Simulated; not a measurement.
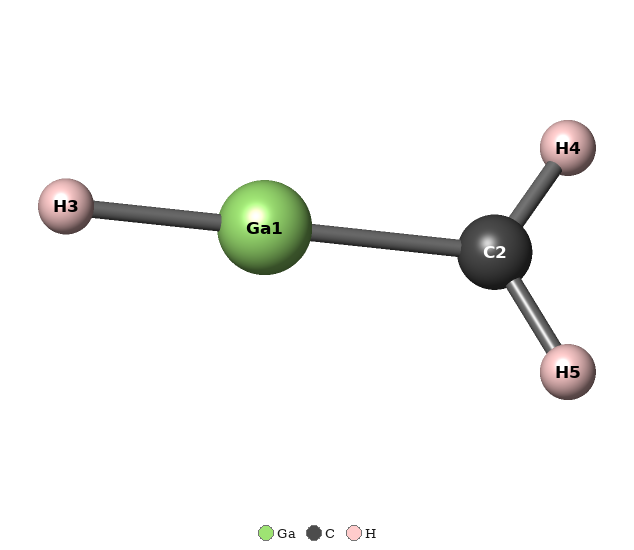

Sticks follow a distance rule. Harmonic vibrations computed with RKS PBE0-D4/def2-TZVP at a stationary point of the same level.

> Is this a minimum or a saddle point?

A minimum: no imaginary frequency, and the lowest mode lies at 109 cm⁻¹.

> How many vibrational modes are there, and where do they lie?

9 modes: 109, 430, 598, 704, 825, 1320, 2100, 3164, 3269 cm⁻¹.

Cost: the PBE0-D4/def2-TZVP vibrational analysis behind this (5 atoms in its input) took 14 s on 4 threads of Arm Neoverse V2. The host was shared, and the program was a development build.
